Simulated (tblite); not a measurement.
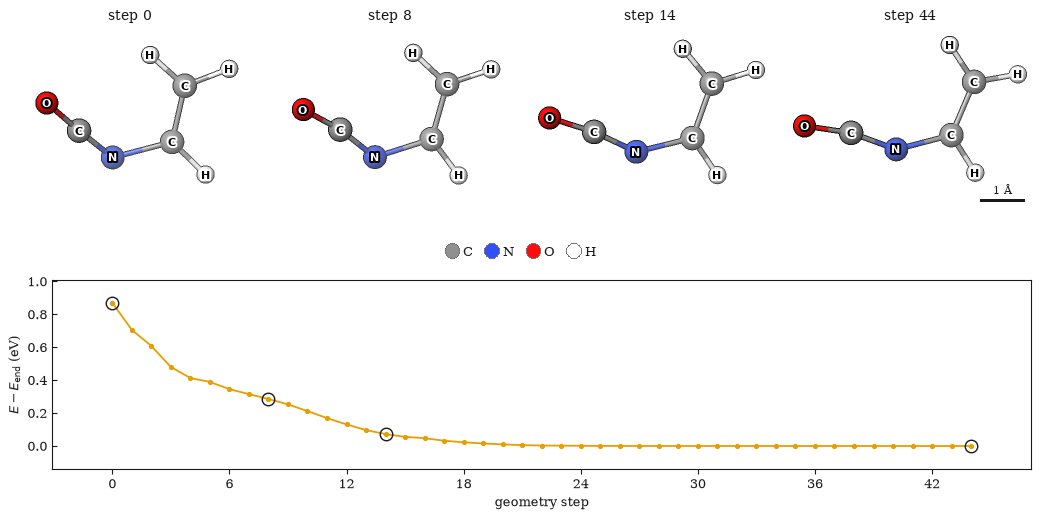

Frames of a relaxation of C$_{3}$H$_{3}$NO, marked on the history of the run. The picture is a ball-and-stick view, seen at a tilt.

The calculation used GFN2-xTB geometry optimisation, gas phase in tblite. 

Describe the path.

Answer. The largest move after the best rigid fit is that of the O atom, 0.77 Å. By element the largest moves are O 0.77 Å, H 0.51 Å, N 0.47 Å, C 0.24 Å. Some distances before and after: C–O 1.237 → 1.158 Å, C–N 1.250 → 1.191 Å, C–N 1.410 → 1.367 Å, C–H 1.092 → 1.074 Å. Among the angles between lasting bonds that change: C–N–C 120.7° → 147.2°, N–C–H 121.2° → 112.0°, N–C–O 178.3° → 169.2°. Groups turn about C–N by about 30°. After 44 geometry steps the energy has fallen by 0.871 eV. From step 0 to 8: the O atom moves most (0.20 Å), energy −0.585 eV. From step 8 to 14: the O atom moves most (0.38 Å), energy −0.213 eV. From step 14 to 44: the O atom moves most (0.22 Å), energy −0.072 eV.

Run time: the GFN2-xTB geometry optimisation behind this (8 atoms in its input) took 0.11 s of wall time on one thread of Arm Neoverse V1, with a peak memory of 0.23 GiB. The host was shared, so the time is rough.
